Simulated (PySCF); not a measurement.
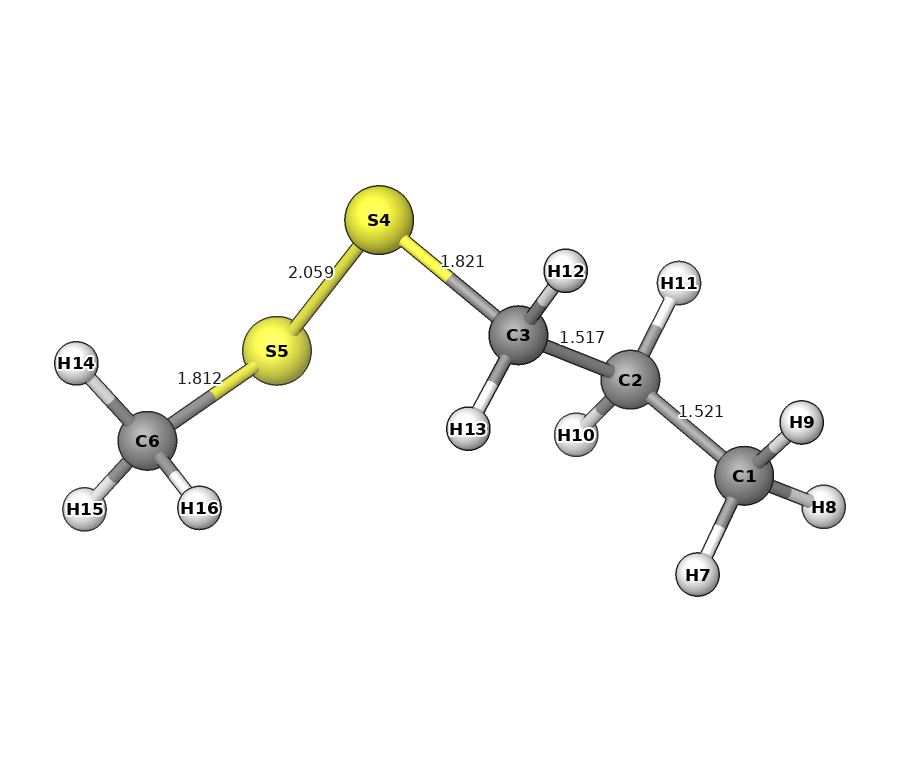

Bond lengths are marked in Å; every bond is drawn as one stick. Computed geometry: PBE0-D3(BJ)/def2-SVP optimisation. No frequency run is at hand to confirm it as a minimum.

Assign a bond order to each marked bond.

Answer. C1–C2 single; C2–C3 single; C3–S4 single; S4–S5 single; S5–C6 single.

Give the structure as SMILES.

Answer. CCCSSC

The PBE0-D3(BJ)/def2-SVP geometry optimisation behind this (16 atoms in its input) needed 72 s of wall time on one thread of Arm Neoverse V1, with a peak memory of 0.6 GiB. The host was shared with other jobs, which can slow a run.
